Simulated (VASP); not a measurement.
# SnMo: band edges, masses and strain, part 2 of 2

Aim: the gap of SnMo, the masses at its band edges and their response to strain. The cell is generated by rule, not measured, and may not be a known phase.

VASP 6.6.1, plane waves and PAW; the level of theory is named at each step.

Still holding for the runs below: The k-mesh is coarse for a metal.

So far. Step 3 (Bands on a dense mesh): Of the bands kept, 2 cross the Fermi level on this path.

The structure was built from a prototype and need not be the compound's stable phase.

## 4. Bands with spin-orbit coupling

This step: LDA, spin-orbit coupling; plane waves and PAW (Mo_sv, Sn_d); invented cell (VASP 6.6.1).

Spin-orbit coupling can split and shift the band edges, more so for heavy elements, so the bands are solved again with spinors.

File INCAR:

```
SYSTEM = SnMo
PREC = Accurate
ENCUT = 400
EDIFF = 1E-06
NELM = 100
ISMEAR = 0
SIGMA = 0.02
LREAL = .FALSE.
ALGO = Normal
GGA = CA
LNONCOLLINEAR = .TRUE.
MAGMOM = 0 0 0 0 0 0
NBANDS = 40
GGA_COMPAT = .FALSE.
LASPH = .TRUE.
LSORBIT = .TRUE.
LMAXMIX = 4
LORBIT = 11
LWAVE = .FALSE.
LCHARG = .FALSE.
KPAR = 4
ISIF = 2
```

File POSCAR:

```
SnMo
1.0
    0.0000000000      2.9500000000      2.9500000000
    2.9500000000      0.0000000000      2.9500000000
    2.9500000000      2.9500000000      0.0000000000
Mo Sn
1 1
Direct
    0.0000000000      0.0000000000      0.0000000000
    0.5000000000      0.5000000000      0.5000000000
```

File KPOINTS:

```
Automatic mesh
0
Gamma
8 8 8
0 0 0
```

File KPOINTS_OPT:

```
Line mode
16
Line-mode
Reciprocal
  0.00000000   0.00000000   0.00000000 GAMMA
  0.50000000   0.00000000   0.50000000 X

  0.50000000   0.00000000   0.50000000 X
  0.50000000   0.25000000   0.75000000 W

  0.50000000   0.25000000   0.75000000 W
  0.37500000   0.37500000   0.75000000 K

  0.37500000   0.37500000   0.75000000 K
  0.00000000   0.00000000   0.00000000 GAMMA

  0.00000000   0.00000000   0.00000000 GAMMA
  0.50000000   0.50000000   0.50000000 L

  0.50000000   0.50000000   0.50000000 L
  0.62500000   0.25000000   0.62500000 U

  0.62500000   0.25000000   0.62500000 U
  0.50000000   0.25000000   0.75000000 W

  0.50000000   0.25000000   0.75000000 W
  0.50000000   0.50000000   0.50000000 L

  0.50000000   0.50000000   0.50000000 L
  0.37500000   0.37500000   0.75000000 K

  0.62500000   0.25000000   0.62500000 U
  0.50000000   0.00000000   0.50000000 X
```

The projector-augmented-wave data sets are Mo_sv and Sn_d (LDA family, release 64).

On the command line:

```
> mpirun -np 4 vasp_ncl
```

The log of the run:

```text
[... set-up lines as in an earlier step ...]
 entering main loop
       N       E                     dE             d eps       ncg     rms          rms(c)
DAV:   1     0.317720907470E+03    0.31772E+03   -0.12072E+04  2600   0.164E+03
DAV:   2     0.190121865029E+02   -0.29871E+03   -0.28973E+03  2368   0.544E+02
DAV:   3    -0.135564151864E+02   -0.32569E+02   -0.31519E+02  2712   0.154E+02
DAV:   4    -0.149165709289E+02   -0.13602E+01   -0.13545E+01  2648   0.343E+01
DAV:   5    -0.149537068491E+02   -0.37136E-01   -0.37129E-01  2904   0.610E+00    0.768E+00
DAV:   6    -0.143360856442E+02    0.61762E+00   -0.52837E+00  2624   0.138E+01    0.344E+00
DAV:   7    -0.140906707348E+02    0.24541E+00   -0.81667E-01  2592   0.814E+00    0.143E+00
DAV:   8    -0.140822900021E+02    0.83807E-02   -0.47795E-02  2864   0.182E+00    0.577E-01
DAV:   9    -0.140816163820E+02    0.67362E-03   -0.27919E-03  2960   0.373E-01    0.235E-01
DAV:  10    -0.140814385105E+02    0.17787E-03   -0.26778E-04  2736   0.205E-01    0.732E-02
DAV:  11    -0.140813963636E+02    0.42147E-04   -0.14565E-04  2968   0.149E-01    0.258E-02
DAV:  12    -0.140813957970E+02    0.56660E-06   -0.73337E-06  2784   0.303E-02
   1 F= -.14081396E+02 E0= -.14080737E+02  d E =-.131782E-02  mag=    -0.0000    -0.0000     0.0000
 Start KPOINTS_OPT (optional k-point list driver)
k-point batch [1-29\160]
       N       E                     dE             ncg
DAV:   1    -0.106903416232E+04   -0.17651E+05     2528
DAV:   2    -0.975209678214E+04   -0.86831E+04     2448
DAV:   3    -0.106633126763E+05   -0.91122E+03     2680
DAV:   4    -0.106999774304E+05   -0.36665E+02     2544
DAV:   5    -0.107010093767E+05   -0.10319E+01     2824
DAV:   6    -0.107010500980E+05   -0.40721E-01     2904
DAV:   7    -0.107010520885E+05   -0.19905E-02     3080
DAV:   8    -0.107010521101E+05   -0.21571E-04     2544
DAV:   9    -0.107010521108E+05   -0.77311E-06     1512
[...]
k-point batch [146-160\160]
       N       E                     dE             ncg
DAV:   1     0.101359641750E+05   -0.13230E+05     1352
DAV:   2     0.568324962455E+04   -0.44527E+04     1312
DAV:   3     0.521784768945E+04   -0.46540E+03     1384
DAV:   4     0.519961998513E+04   -0.18228E+02     1280
DAV:   5     0.519909743864E+04   -0.52255E+00     1448
DAV:   6     0.519907613428E+04   -0.21304E-01     1432
DAV:   7     0.519907519978E+04   -0.93450E-03     1624
DAV:   8     0.519907518906E+04   -0.10714E-04     1264
DAV:   9     0.519907518882E+04   -0.24096E-06      720
```

The job ended after 1.7 min (4 MPI ranks of Intel Xeon Platinum 8259CL at 2.50GHz (Skylake/Cascade Lake), shared host; peak memory 1.1 GiB; 5.9 min of CPU time).

OUTCAR, selected parts (step 4):

```text
The static configuration has the point symmetry O_h .

 Found     29 irreducible k-points:

   k-points           NKPTS =     29   k-points in BZ     NKDIM =     29   number of bands    NBANDS=     40

   NELECT =      28.0000    total number of electrons

 E-fermi :   7.0125

 k-point     1 :       0.0000    0.0000    0.0000
  band No.  band energies     occupation
    ...
     26       6.2974      1.00000
     27       6.5520      1.00000
     28       6.5520      1.00000
     29       6.5520      1.00000
     30       6.5520      1.00000
     31       9.1098      0.00000
     32       9.1098      0.00000
     33       9.9021      0.00000
     34       9.9021      0.00000
     35       9.9021      0.00000
    ...

 k-point     2 :       0.1250    0.0000    0.0000
  band No.  band energies     occupation
    ...
     26       6.1030      1.00000
     27       6.3862      1.00000
     28       6.3862      1.00000
     29       6.4492      1.00000
     30       6.4492      1.00000
     31       8.7430      0.00000
     32       8.7430      0.00000
     33      10.0137      0.00000
     34      10.0137      0.00000
     35      10.4118      0.00000
    ...

  Total       -6.5334125     -6.5334125     -6.5334125      0.0000000      0.0000000      0.0000000
  in kB     -203.8706087   -203.8706087   -203.8706087      0.0000000      0.0000000      0.0000000
  external PRESSURE =    -203.8706087 kB  Pullay stress =       0.0000000 kB

 POSITION                                       TOTAL-FORCE (eV/Angst)
 -----------------------------------------------------------------------------------
      0.00000      0.00000      0.00000         0.000000     -0.000000     -0.000000
      2.95000      2.95000      2.95000        -0.000000      0.000000      0.000000
 -----------------------------------------------------------------------------------
    total drift:                                0.000000      0.000000      0.000000

  FREE ENERGIE OF THE ION-ELECTRON SYSTEM (eV)
  ---------------------------------------------------
  free  energy   TOTEN  =       -14.0813957970 eV

  energy  without entropy=      -14.0800779789  energy(sigma->0) =      -14.08073689

 Spin-Orbit-Coupling matrix elements
 Ion:    1  E_soc:     -0.2239888
 Ion:    2  E_soc:     -0.1200731

 total charge
# of ion       s       p       d       tot
------------------------------------------
    1        2.197   6.049   3.881  12.126
    2        1.156   1.166   9.982  12.305
--------------------------------------------------
tot          3.352   7.215  13.863  24.430

 magnetization (x)
# of ion       s       p       d       tot
------------------------------------------
    1       -0.000  -0.000   0.000  -0.000
    2        0.000  -0.000   0.000   0.000
--------------------------------------------------
tot          0.000  -0.000   0.000   0.000

 magnetization (y)
# of ion       s       p       d       tot
------------------------------------------
    1       -0.000   0.000   0.000   0.000
    2        0.000   0.000   0.000   0.000
--------------------------------------------------
tot          0.000   0.000   0.000   0.000

 magnetization (z)
# of ion       s       p       d       tot
------------------------------------------
    1       -0.000   0.000   0.000   0.000
    2       -0.000   0.000   0.000   0.000
--------------------------------------------------
tot         -0.000   0.000   0.000   0.000

[... 7 parts as in an earlier step ...]

[... 5 further parts left out ...]
```

This step gave:

| Property | Result |
| --- | --- |
| bands | 40 |
| irreducible k-points | 29 |
| free energy (TOTEN) | -14.08 eV |
| energy at zero smearing | -14.08 eV |
| Fermi energy | 7.013 eV |
| pressure | -20.39 GPa |

The spin moment in the PAW sphere vanishes on all atoms.

On-site spin-orbit energy by atom:

```csv
atom,on-site spin-orbit energy (eV)
Mo1,-0.224
Sn2,-0.120
```

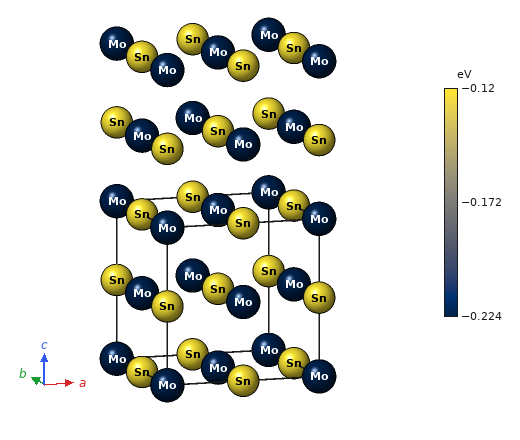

Atoms coloured by on-site spin-orbit energy. 1×1×2 conventional cells are drawn. Some periodic images of atoms are drawn too.

Electronic bands along the path, in eV, zero at the Fermi level; # counts the bands kept:

```csv
point,#7,#8,#9,#10,#11,#12,#13,#14
Γ,-0.71,-0.71,-0.46,-0.46,-0.46,-0.46,2.10,2.10
X,-0.06,-0.06,-0.03,-0.03,0.34,0.34,0.38,0.38
W,-2.29,-2.29,0.38,0.38,0.55,0.55,0.68,0.68
K,-1.51,-1.51,-0.26,-0.26,0.21,0.21,0.81,0.81
Γ,-0.71,-0.71,-0.46,-0.46,-0.46,-0.46,2.10,2.10
L,-2.15,-2.15,0.04,0.04,0.08,0.08,0.63,0.63
U,-1.51,-1.51,-0.26,-0.26,0.21,0.21,0.81,0.81
W,-2.29,-2.29,0.38,0.38,0.55,0.55,0.68,0.68
L,-2.15,-2.15,0.04,0.04,0.08,0.08,0.63,0.63
K,-1.51,-1.51,-0.26,-0.26,0.21,0.21,0.81,0.81
jump to U,-1.51,-1.51,-0.26,-0.26,0.21,0.21,0.81,0.81
X,-0.06,-0.06,-0.03,-0.03,0.34,0.34,0.38,0.38
```

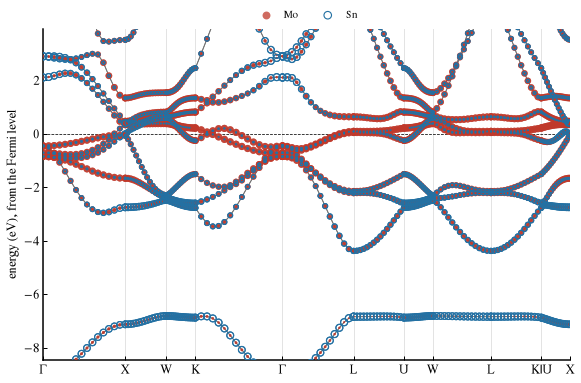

Electronic bands along the path; dots are coloured as in the legend, and their area grows with the weight.

## 5. Orbitals for bands with HSE06

This step: PBE; plane waves and PAW (Mo_sv, Sn_d); invented cell (VASP 6.6.1).

The hybrid starts from PBE orbitals, which saves many expensive cycles.

File INCAR:

```
SYSTEM = SnMo
PREC = Accurate
ENCUT = 400
EDIFF = 1E-05
NELM = 100
ISMEAR = 0
SIGMA = 0.02
LREAL = .FALSE.
ALGO = Normal
GGA = PE
NBANDS = 20
LASPH = .TRUE.
LORBIT = 11
LWAVE = .TRUE.
LCHARG = .FALSE.
KPAR = 4
```

POSCAR is that of step 4.

File KPOINTS:

```
Automatic mesh
0
Gamma
4 4 4
0 0 0
```

On the command line:

```
> mpirun -np 4 vasp_std
```

The log of the run:

```text
[banner, memory and clock lines left out]
running    4 mpi-ranks, on    1 nodes
 distrk:  each k-point on    1 cores,    4 groups
 distr:  one band on    1 cores,    1 groups

 POSCAR found type information on POSCAR MoSn
 POSCAR found :  2 types and       2 ions
|                                                                             |
|               ----> ADVICE to this user running VASP <----                  |
|                                                                             |
|     You enforced a specific xc type in the INCAR file but a different       |
|     [... a line on the potential file left out ...]
|     I HOPE YOU KNOW WHAT YOU ARE DOING!                                     |
|                                                                             |

 LDA part: xc-table for (Slater+PW92), standard interpolation
 POSCAR, INCAR and KPOINTS ok, starting setup
 FFT: planning ... GRIDC
 FFT: planning ... GRID_SOFT
 FFT: planning ... GRID
 WAVECAR not read
 entering main loop
       N       E                     dE             d eps       ncg     rms          rms(c)
DAV:   1     0.250850063396E+03    0.25085E+03   -0.12623E+04   324   0.159E+03
DAV:   2     0.438089830180E+01   -0.24647E+03   -0.24070E+03   336   0.437E+02
DAV:   3    -0.125570541168E+02   -0.16938E+02   -0.16456E+02   360   0.113E+02
DAV:   4    -0.130369477662E+02   -0.47989E+00   -0.47720E+00   360   0.197E+01
DAV:   5    -0.130487781169E+02   -0.11830E-01   -0.11828E-01   360   0.325E+00    0.660E+00
DAV:   6    -0.126030699449E+02    0.44571E+00   -0.62040E+00   336   0.129E+01    0.315E+00
DAV:   7    -0.123859776019E+02    0.21709E+00   -0.95512E-01   336   0.708E+00    0.133E+00
DAV:   8    -0.123852341881E+02    0.74341E-03   -0.52108E-02   376   0.200E+00    0.376E-01
DAV:   9    -0.123845683716E+02    0.66582E-03   -0.45776E-03   336   0.513E-01    0.912E-02
DAV:  10    -0.123846016471E+02   -0.33276E-04   -0.56314E-04   360   0.294E-01    0.290E-02
DAV:  11    -0.123846059763E+02   -0.43292E-05   -0.14934E-05   236   0.396E-02
   1 F= -.12384606E+02 E0= -.12384365E+02  d E =-.482070E-03
 writing wavefunctions
```

The job ended after 4.2 s (4 MPI ranks; peak memory 0.56 GiB; 13 s of CPU time).

Parts of OUTCAR (step 5):

```text
   k-points           NKPTS =      8   k-points in BZ     NKDIM =      8   number of bands    NBANDS=     20

   NELECT =      28.0000    total number of electrons

 E-fermi :   7.2528

 k-point     1 :       0.0000    0.0000    0.0000
  band No.  band energies     occupation
    ...
     11       6.5379      2.00000
     12       6.5379      2.00000
     13       6.5379      2.00000
     14       6.8302      2.00000
     15       6.8302      2.00000
     16       9.9853      0.00000
     17       9.9853      0.00000
     18       9.9853      0.00000
     19      13.7008      0.00000
     20      14.8772      0.00000

  Total       -4.9085907     -4.9085907     -4.9085907      0.0000000     -0.0000000     -0.0000000
  in kB     -153.1691685   -153.1691685   -153.1691685      0.0000000     -0.0000000     -0.0000000
  external PRESSURE =    -153.1691685 kB  Pullay stress =       0.0000000 kB

 POSITION                                       TOTAL-FORCE (eV/Angst)
 -----------------------------------------------------------------------------------
      0.00000      0.00000      0.00000        -0.000000     -0.000000      0.000000
      2.95000      2.95000      2.95000         0.000000      0.000000     -0.000000
 -----------------------------------------------------------------------------------
    total drift:                                0.000000      0.000000      0.000000

  FREE ENERGIE OF THE ION-ELECTRON SYSTEM (eV)
  ---------------------------------------------------
  free  energy   TOTEN  =       -12.3846059763 eV

  energy  without entropy=      -12.3841239065  energy(sigma->0) =      -12.38436494

[... 6 parts as in an earlier step ...]

[... 10 further parts left out ...]
```

The PAW data sets were made with LDA, a small mismatch for this functional.

This step gave:

* SCF cycles: 11
* bands: 20
* irreducible k-points: 8
* free energy (TOTEN): -12.38 eV
* energy at zero smearing: -12.38 eV
* Fermi energy: 7.253 eV
* pressure: -15.32 GPa

## 6. Bands with HSE06

This step: HSE06; plane waves and PAW (Mo_sv, Sn_d); invented cell (VASP 6.6.1).

A quarter of screened exact exchange corrects much of the semilocal gap error; its cost forces a coarser mesh.

File INCAR:

```
SYSTEM = SnMo
PREC = Accurate
ENCUT = 400
EDIFF = 1E-06
NELM = 100
ISMEAR = 0
SIGMA = 0.02
LREAL = .FALSE.
ALGO = Normal
LHFCALC = .TRUE.
AEXX = 0.25
GGA = PE
HFSCREEN = 0.2
LASPH = .TRUE.
NBANDS = 20
PRECFOCK = Fast
LORBIT = 11
LWAVE = .FALSE.
LCHARG = .FALSE.
KPAR = 4
ISIF = 2
```

POSCAR is that of step 5.

KPOINTS is that of step 5.

Edit KPOINTS_OPT of step 4 so:

```diff
@@ -1,3 +1,3 @@
 Line mode
-16
+8
 Line-mode
```

The run starts from files that an earlier step left in the folder.

On the command line:

```
> mpirun -np 4 vasp_std
```

The log of the run:

```text
[banner, memory and clock lines left out]
running    4 mpi-ranks, on    1 nodes
 distrk:  each k-point on    1 cores,    4 groups
 distr:  one band on    1 cores,    1 groups

 POSCAR found type information on POSCAR MoSn
 POSCAR found :  2 types and       2 ions
 [... a notice as in an earlier step ...]

 LDA part: xc-table for (Slater+PW92), standard interpolation
 found WAVECAR, reading the header
 POSCAR, INCAR and KPOINTS ok, starting setup
 FFT: planning ... GRIDC
 FFT: planning ... GRID_SOFT
 FFT: planning ... GRID
 reading WAVECAR
 the WAVECAR file was read successfully
 initial charge from wavefunction
 entering main loop
       N       E                     dE             d eps       ncg     rms          rms(c)
DAV:   1    -0.145351300809E+02   -0.14535E+02   -0.49514E-01   348   0.628E+00    0.112E+00
DAV:   2    -0.145195730683E+02    0.15557E-01   -0.69233E-02   340   0.226E+00    0.506E-01
DAV:   3    -0.145254028531E+02   -0.58298E-02   -0.63026E-03   352   0.412E-01    0.474E-01
DAV:   4    -0.145267043038E+02   -0.13015E-02   -0.60663E-03   360   0.436E-01    0.318E-01
DAV:   5    -0.145268384336E+02   -0.13413E-03   -0.54118E-04   332   0.131E-01    0.198E-01
DAV:   6    -0.145267493668E+02    0.89067E-04   -0.12952E-04   340   0.112E-01    0.115E-01
DAV:   7    -0.145267348712E+02    0.14496E-04   -0.13976E-05   380   0.285E-02    0.697E-02
DAV:   8    -0.145267278845E+02    0.69867E-05   -0.43000E-06   296   0.174E-02    0.421E-02
DAV:   9    -0.145267265515E+02    0.13330E-05   -0.14097E-06   180   0.122E-02    0.250E-02
DAV:  10    -0.145267263020E+02    0.24946E-06   -0.72927E-07   180   0.855E-03
   1 F= -.14526726E+02 E0= -.14526064E+02  d E =-.132554E-02
 Start KPOINTS_OPT (optional k-point list driver)
k-point batch [1-8\80]
       N       E                     dE             ncg
DAV:   1    -0.966326745186E+03   -0.43847E+04      332
DAV:   2    -0.317491436412E+04   -0.22086E+04      324
DAV:   3    -0.334419892266E+04   -0.16928E+03      356
DAV:   4    -0.335072152760E+04   -0.65226E+01      356
DAV:   5    -0.335086418175E+04   -0.14265E+00      360
DAV:   6    -0.335086903815E+04   -0.48564E-02      352
DAV:   7    -0.335086934698E+04   -0.30883E-03      448
DAV:   8    -0.335086935318E+04   -0.61976E-05      280
DAV:   9    -0.335086935330E+04   -0.12477E-06      204
[...]
k-point batch [73-80\80]
       N       E                     dE             ncg
DAV:   1    -0.987912945921E+03   -0.79259E+04      328
DAV:   2    -0.318214189766E+04   -0.21942E+04      332
DAV:   3    -0.334753964785E+04   -0.16540E+03      344
DAV:   4    -0.335412713322E+04   -0.65875E+01      352
DAV:   5    -0.335425193544E+04   -0.12480E+00      352
DAV:   6    -0.335425648323E+04   -0.45478E-02      392
DAV:   7    -0.335425666635E+04   -0.18313E-03      424
DAV:   8    -0.335425667002E+04   -0.36691E-05      272
DAV:   9    -0.335425667013E+04   -0.10138E-06      188
```

It took 9.6 min on 4 MPI ranks; peak memory 1 GiB.

OUTCAR, selected parts (step 6):

```text
   k-points           NKPTS =      8   k-points in BZ     NKDIM =     64   number of bands    NBANDS=     20

   NELECT =      28.0000    total number of electrons

  exchange ACFDT corr.  =         0.00000000  see jH, gK, PRB 81, 115126

 E-fermi :   7.1184

 k-point     1 :       0.0000    0.0000    0.0000
  band No.  band energies     occupation
    ...
     11       6.2484      2.00000
     12       6.2484      2.00000
     13       6.2484      2.00000
     14       6.3903      2.00000
     15       6.3903      2.00000
     16      10.2266      0.00000
     17      10.2266      0.00000
     18      10.2266      0.00000
     19      14.4750      0.00000
     20      15.2926      0.00000

  Total       -6.1763532     -6.1763532     -6.1763532      0.0000000     -0.0000000      0.0000000
  in kB     -192.7288191   -192.7288191   -192.7288191      0.0000000     -0.0000000      0.0000000
  external PRESSURE =    -192.7288191 kB  Pullay stress =       0.0000000 kB

 POSITION                                       TOTAL-FORCE (eV/Angst)
 -----------------------------------------------------------------------------------
      0.00000      0.00000      0.00000        -0.000000      0.000000      0.000000
      2.95000      2.95000      2.95000         0.000000     -0.000000     -0.000000
 -----------------------------------------------------------------------------------
    total drift:                                0.000001      0.000001      0.000001

  FREE ENERGIE OF THE ION-ELECTRON SYSTEM (eV)
  ---------------------------------------------------
  free  energy   TOTEN  =       -14.5267263020 eV

  energy  without entropy=      -14.5254007659  energy(sigma->0) =      -14.52606353

[... 7 parts as in an earlier step ...]

[... 9 further parts left out ...]
```

The k-mesh is coarse for exact exchange; levels may shift by about 0.1 eV on a finer one.

This step gave:

```yaml
scf_cycles: 10
free_energy_toten: -14.53 eV
energy_at_zero_smearing: -14.53 eV
fermi_energy: 7.118 eV
pressure: -19.27 GPa
```

The electronic bands at the labelled points (eV, zero at the Fermi level; # counts the bands kept):

```csv
point,#1,#2,#3,#4,#5,#6,#7,#8
Γ,-10.11,-0.87,-0.87,-0.87,-0.73,-0.73,3.11,3.11
X,-7.90,-3.19,-1.89,-0.13,0.27,0.27,0.90,0.90
W,-7.52,-2.78,-2.78,-2.64,0.90,0.98,0.98,1.12
K,-7.59,-3.11,-3.01,-1.80,-0.05,0.64,1.33,1.70
Γ,-10.11,-0.87,-0.87,-0.87,-0.73,-0.73,3.11,3.11
L,-7.51,-4.95,-2.60,-2.60,0.36,0.36,1.19,5.20
U,-7.59,-3.11,-3.01,-1.80,-0.05,0.64,1.33,1.70
W,-7.52,-2.78,-2.78,-2.64,0.90,0.98,0.98,1.12
L,-7.51,-4.95,-2.60,-2.60,0.36,0.36,1.19,5.20
K,-7.59,-3.11,-3.01,-1.80,-0.05,0.64,1.33,1.70
jump to U,-7.59,-3.11,-3.01,-1.80,-0.05,0.64,1.33,1.70
X,-7.90,-3.19,-1.89,-0.13,0.27,0.27,0.90,0.90
```

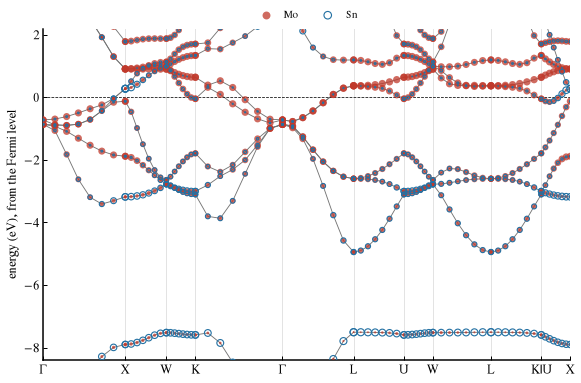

Electronic bands along the path; dots are coloured as in the legend, and their area grows with the weight.

## 7. Outcome

```
gap, LDA                               : none
gap with spin-orbit coupling           : none
gap, HSE06 without spin-orbit coupling : none
```

What this shows: At this level the bands overlap or touch. Masses were not obtained, since there is no gap at this level. The strain response was not obtained, since there is no gap at this level.

[Lines on the potential files, build, host, timing and source positions are cut from VASP's logs without a mark.]

[Logs are printed without paths, hosts, clocks, repeated set-up lines and the standing remarks that a program may print on its own settings, such as how far it seeks lower states.]

[Hosts, paths, dates, database ids (printed as entryN), source tags and the programs' standing remarks are cut or masked in the printed files.]

[In band tables of VASP the shares of atoms and orbitals are scaled to a sum of 1 inside the atoms' spheres.]
